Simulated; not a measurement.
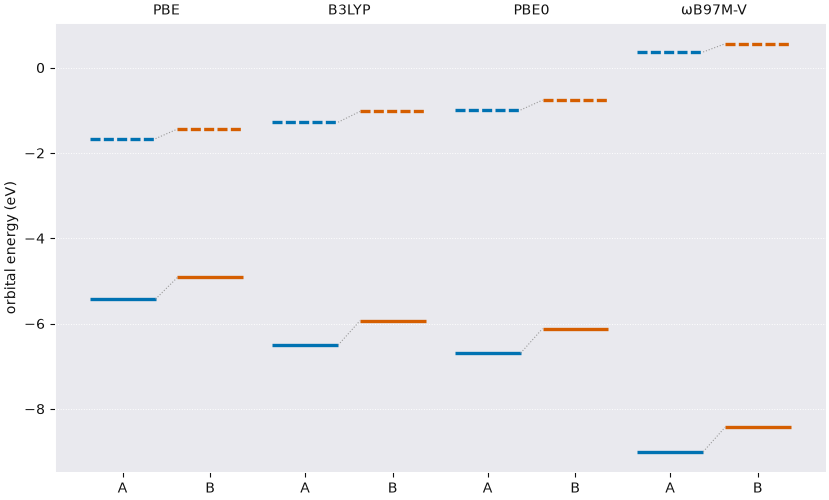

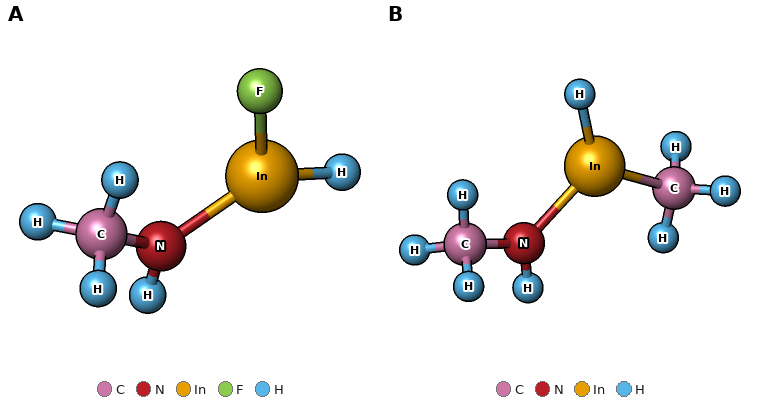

One change: A, CH₅FInN (SMILES C[NH][InH][F]), becomes B, C₂H₈InN (SMILES C[NH][InH][CH3]). F on In is replaced by CH₃. HOMO (solid) and LUMO (dashed) computed in def2-TZVPP at PBE0-D4/def2-TZVP geometries, both minima by their frequencies, gas phase. Empty levels above zero depend strongly on the basis.

What does the change do to HOMO and LUMO?

Answer. PBE: the HOMO rises by 0.51 eV, the LUMO rises by 0.22 eV, and the separation goes from 3.76 to 3.48 eV. B3LYP: the HOMO rises by 0.57 eV, the LUMO rises by 0.25 eV, and the separation goes from 5.23 to 4.91 eV. PBE0: the HOMO rises by 0.58 eV, the LUMO rises by 0.23 eV, and the separation goes from 5.70 to 5.36 eV. ωB97M-V: the HOMO rises by 0.58 eV, the LUMO rises by 0.19 eV, and the separation goes from 9.38 to 8.99 eV.

Do the functionals agree on the effect?

Answer. They agree on the direction for both levels; the HOMO shift lies between 0.51 and 0.58 eV and the LUMO shift between 0.19 and 0.25 eV, while the separations themselves differ by up to 5.6 eV between functionals.

Caveats: core potentials past krypton; spin-orbit coupling is left out, and with In it can shift these values; one conformer of each flexible molecule.
